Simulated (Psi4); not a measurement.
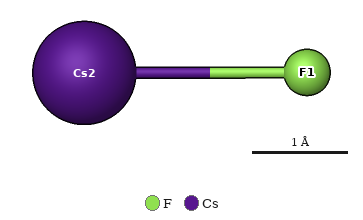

*The structure as given in the input (ball-and-stick view, seen on its broad side; atoms are numbered from 1 in the order of the input). Sticks mark near contacts.*

**Single-point calculation of CsF**

CsF, multiplicity 3, SMILES [F][Cs], computed with wB97M-V/def2-TZVPP, UKS, core potentials def2 (Psi4 1.11).

The geometry is that of the parent species in another charge or spin state.

The input (csf.inp):
```
memory 1600 mb

molecule {
  0 3
  F
  Cs 1 R2

  R2 = 2.345351
  symmetry c1
}

set {
  basis def2-TZVPP
  reference uks
  puream true
  e_convergence 1e-09
  d_convergence 1e-08
  scf_type pk
  dft_radial_points 99
  dft_spherical_points 590
  maxiter 100
}

e = energy('wb97m-v')
```

Hardware: 1 thread of Intel Xeon (Granite Rapids), 12 GiB of memory available, shared host.

Command:
```bash
psi4 -n 1 csf.inp csf.out
```

Output:
```
Psi4 1.11 release

   => Loading Basis Set <=

    Name: DEF2-TZVPP
    Role: ORBITAL
    Keyword: BASIS

    !!!  WARNING: ECP capability is in beta. Please check occupations closely.  !!!

         ---------------------------------------------------------
                                   SCF
                              UKS Reference
                        1 Threads,   1525 MiB Core
         ---------------------------------------------------------

  ==> Geometry <==

    Molecular point group: c1
    Full point group: C_inf_v

    Geometry (in Angstrom), charge = 0, multiplicity = 3:

       Center              X                  Y                   Z               Mass
    ------------   -----------------  -----------------  -----------------  -----------------
         F            0.000000000000     0.000000000000    -2.052021223611    18.998403162730
         CS           0.000000000000     0.000000000000     0.293329776389   132.905451961000

  Running in c1 symmetry.

  Rotational constants: A = ************  B =      0.18437  C =      0.18437 [cm^-1]
  Rotational constants: A = ************  B =   5527.26649  C =   5527.26649 [MHz]
  Nuclear repulsion =   18.275880268782796

  Charge       = 0
  Multiplicity = 3
  Electrons    = 18
  Nalpha       = 10
  Nbeta        = 8

  ==> Algorithm <==

  SCF Algorithm Type is PK.
  DIIS enabled.
  MOM disabled.
  Fractional occupation disabled.
  Guess Type is SAD.
  Energy threshold   = 1.00e-09
  Density threshold  = 1.00e-08
  Integral threshold = 1.00e-12

  ==> Primary Basis <==

  Basis Set: DEF2-TZVPP
    Blend: DEF2-TZVPP
    Number of shells: 23
    Number of basis functions: 67
    Number of Cartesian functions: 78
    Spherical Harmonics?: true
    Max angular momentum: 3

  Core potential: DEF2-TZVPP
    Number of shells: 4
    Number of ECP primitives: 10
    Number of ECP core electrons: 46
    Max angular momentum: 3

  ==> DFT Potential <==

   => LibXC <=

    Version 7.1.2

   => Composite Functional: WB97M-V <=

    wB97M-V Hyb-GGA Exchange-Correlation Functional

    Deriv               =              1
    GGA                 =           TRUE
    Meta                =           TRUE

    Exchange Hybrid     =           TRUE
    MP2 Hybrid          =          FALSE

   => Exchange-Correlation Functionals <=

    1.0000   wB97M-V exchange-correlation functional

   => Exact (HF) Exchange <=

    0.8500            HF,LR [omega = 0.3000]
    0.1500               HF

   => LibXC Density Thresholds  <==

    XC_HYB_MGGA_XC_WB97M_V:  1.00E-13

   => VV10 Non-Local Parameters <=

    VV10 B              =     6.0000E+00
    VV10 C              =     1.0000E-02

   => Molecular Quadrature <=

    Radial Scheme          =       TREUTLER
    Pruning Scheme         =           NONE
    Nuclear Scheme         =       TREUTLER

    Blocking Scheme        =         OCTREE
    BS radius alpha        =              1
    Pruning alpha          =              1
    Radial Points          =             99
    Spherical Points       =            590
    Total Points           =         111202
    Total Blocks           =            963
    Max Points             =            256
    Max Functions          =             67
    Weights Tolerance      =       1.00E-15

  ==> Integral Setup <==

  Using in-core PK algorithm.
   Calculation information:
      Number of atoms:                   2
      Number of AO shells:              23
      Number of primitives:             37
      Number of atomic orbitals:        78
      Number of basis functions:        67

      Integral cutoff                 1.00e-12
      Number of threads:                 1

  Performing in-core PK
  Using 7787343 doubles for integral storage.
  We computed 37663 shell quartets total.
  Whereas there are 38226 unique shell quartets.

  Computing range-separated integrals for PK
  We computed 37663 wK shell quartets total.
  Whereas there are 38226 wK unique shell quartets.

  ==> DiskJK: Disk-Based J/K Matrices <==

    J tasked:                  Yes
    K tasked:                  Yes
    wK tasked:                 Yes
    Omega:               3.000E-01
    Memory [MiB]:              701
    Schwarz Cutoff:          1E-12

  Cached 100.0% of DFT collocation blocks in 0.433 [GiB].

  Minimum eigenvalue in the overlap matrix is 1.6291601896E-02.
  Reciprocal condition number of the overlap matrix is 4.6584279684E-03.
    Using symmetric orthogonalization.

  ==> Pre-Iterations <==

  SCF Guess: Superposition of Atomic Densities via on-the-fly atomic UHF (no occupation information).

   -------------------------
    Irrep   Nso     Nmo
   -------------------------
     A         67      67
   -------------------------
    Total      67      67
   -------------------------

  ==> Iterations <==

                        Total Energy        Delta E     RMS |[F,P]|

   @UKS iter SAD:  -119.11289960774097   -1.19113e+02   0.00000e+00
   @UKS iter   1:  -119.75808726095286   -6.45188e-01   3.26552e-03 ADIIS/DIIS
   @UKS iter   2:  -119.77369390079535   -1.56066e-02   3.68923e-03 ADIIS/DIIS
   @UKS iter   3:  -119.79143986411319   -1.77460e-02   5.07540e-04 ADIIS/DIIS
   @UKS iter   4:  -119.79378376995476   -2.34391e-03   1.66530e-04 ADIIS/DIIS
   @UKS iter   5:  -119.79415810579640   -3.74336e-04   4.82202e-05 DIIS
   @UKS iter   6:  -119.79419538808494   -3.72823e-05   2.18698e-05 DIIS
   @UKS iter   7:  -119.79420439185182   -9.00377e-06   8.12002e-06 DIIS
   @UKS iter   8:  -119.79420706311210   -2.67126e-06   3.87887e-06 DIIS
   @UKS iter   9:  -119.79420755218824   -4.89076e-07   1.37576e-06 DIIS
   @UKS iter  10:  -119.79420765548591   -1.03298e-07   5.38345e-07 DIIS
   @UKS iter  11:  -119.79420766751382   -1.20279e-08   2.03133e-07 DIIS
   @UKS iter  12:  -119.79420766912661   -1.61279e-09   4.58628e-08 DIIS
   @UKS iter  13:  -119.79420766919662   -7.00169e-11   6.58021e-09 DIIS
  Energy and wave function converged.

  ==> Post-Iterations <==

   Electrons on quadrature grid:
      Nalpha   =    9.9999973907 ; deviation = -2.609e-06
      Nbeta    =    7.9999975965 ; deviation = -2.404e-06
      Ntotal   =   17.9999949871 ; deviation = -5.013e-06

   @Spin Contamination Metric:   2.845698162E-03
   @S^2 Expected:                2.000000000E+00
   @S^2 Observed:                2.002845698E+00
   @S   Expected:                1.000000000E+00
   @S   Observed:                1.000000000E+00

    Orbital Energies [Eh]
    ---------------------

    Alpha Occupied:

       1A    -25.041156     2A     -1.413435     3A     -1.194118
       4A     -0.754314     5A     -0.661513     6A     -0.661513
       7A     -0.624024     8A     -0.624024     9A     -0.600803
      10A     -0.132367

    Alpha Virtual:

      11A      0.009144    12A      0.009144    13A      0.012600
      14A      0.026537    15A      0.030645    16A      0.030646
      17A      0.031961    18A      0.031961    19A      0.035319
      20A      0.094796    21A      0.094800    22A      0.104038
      23A      0.104038    24A      0.125090    25A      0.311326
      26A      0.311326    27A      0.336905    28A      0.391376
      29A      0.391376    30A      0.395802    31A      0.400455
      32A      0.400458    33A      0.531005    34A      0.635344
      35A      0.635344    36A      0.635508    37A      0.854044
      38A      1.043603    39A      1.043603    40A      1.047333
      41A      1.047333    42A      1.059318    43A      1.059318
      44A      1.157304    45A      1.965385    46A      1.965385
      47A      1.987768    48A      1.987783    49A      2.114107
      50A      3.178740    51A      3.225465    52A      3.225465
      53A      3.758213    54A      6.824095    55A      6.826805
      56A      6.826805    57A      6.856789    58A      6.857180
      59A      6.909583    60A      6.909583    61A      8.206731
      62A      8.206731    63A      8.263669    64A      8.263836
      65A      8.277079    66A     19.903899    67A     56.917492

    Beta Occupied:

       1A    -25.012369     2A     -1.334377     3A     -1.185033
       4A     -0.654781     5A     -0.650466     6A     -0.650466
       7A     -0.596376     8A     -0.596376

    Beta Virtual:

       9A     -0.208432    10A      0.014470    11A      0.045118
      12A      0.048568    13A      0.048568    14A      0.053431
      15A      0.058520    16A      0.058521    17A      0.065218
      18A      0.068054    19A      0.068054    20A      0.112277
      21A      0.112282    22A      0.120495    23A      0.120495
      24A      0.150840    25A      0.327312    26A      0.327312
      27A      0.353542    28A      0.416320    29A      0.416320
      30A      0.426888    31A      0.426892    32A      0.431253
      33A      0.564136    34A      0.651638    35A      0.651638
      36A      0.660850    37A      0.876541    38A      1.049719
      39A      1.049719    40A      1.052310    41A      1.052310
      42A      1.066679    43A      1.066679    44A      1.173269
      45A      1.999022    46A      1.999023    47A      2.019374
      48A      2.019374    49A      2.186094    50A      3.257178
      51A      3.257178    52A      3.308512    53A      3.826026
      54A      6.916783    55A      6.917231    56A      6.918860
      57A      6.918860    58A      6.926841    59A      6.926841
      60A      6.935959    61A      8.297182    62A      8.297322
      63A      8.323913    64A      8.323913    65A      8.438502
      66A     19.905058    67A     56.943026

    Final Occupation by Irrep:
              A
    DOCC [     8 ]
    SOCC [     2 ]
    NA   [    10 ]
    NB   [     8 ]

  @UKS Final Energy:  -119.79420766919662

   => Energetics <=

    Nuclear Repulsion Energy =             18.2758802687827959
    One-Electron Energy =                -208.0688031038386896
    Two-Electron Energy =                  79.1921274949370257
    DFT Exchange-Correlation Energy =      -9.2655545175265122
    Empirical Dispersion Energy =           0.0000000000000000
    VV10 Nonlocal Energy =                  0.0721421884487583
    Total Energy =                       -119.7942076691966236

  UHF NO Occupations:
  HONO-2 :    8  A 1.9993713
  HONO-1 :    9  A 1.0000000
  HONO-0 :   10  A 1.0000000
  LUNO+0 :   11  A 0.0006287
  LUNO+1 :   12  A 0.0003309
  LUNO+2 :   13  A 0.0002100
  LUNO+3 :   14  A 0.0002100

Computation Completed

Properties will be evaluated at   0.000000,   0.000000,   0.000000 [a0]

Properties computed using the SCF density matrix

 Multipole Moments:

 ------------------------------------------------------------------------------------
     Multipole            Electronic (a.u.)      Nuclear  (a.u.)        Total (a.u.)
 ------------------------------------------------------------------------------------

 L = 1.  Multiply by 2.5417464519 to convert [e a0] to [Debye]
 Dipole X            :         -0.0000001            0.0000000           -0.0000001
 Dipole Y            :         -0.0000000            0.0000000           -0.0000000
 Dipole Z            :         29.5123468          -29.9110066           -0.3986598
 Magnitude           :                                                    0.3986598

 ------------------------------------------------------------------------------------

	total time  =         15 seconds =       0.25 minutes

    Psi4 run time: 0:00:14.53
```

Summary:

| quantity | value |
| --- | --- |
| outcome | converged |
| total energy | −119.794208 hartree |
| basis functions | 67 |
| ⟨S²⟩ | 2.003 |
| dipole moment | 1.01 D |
| wall time | 16 s |
| peak memory | 0.72 GiB |
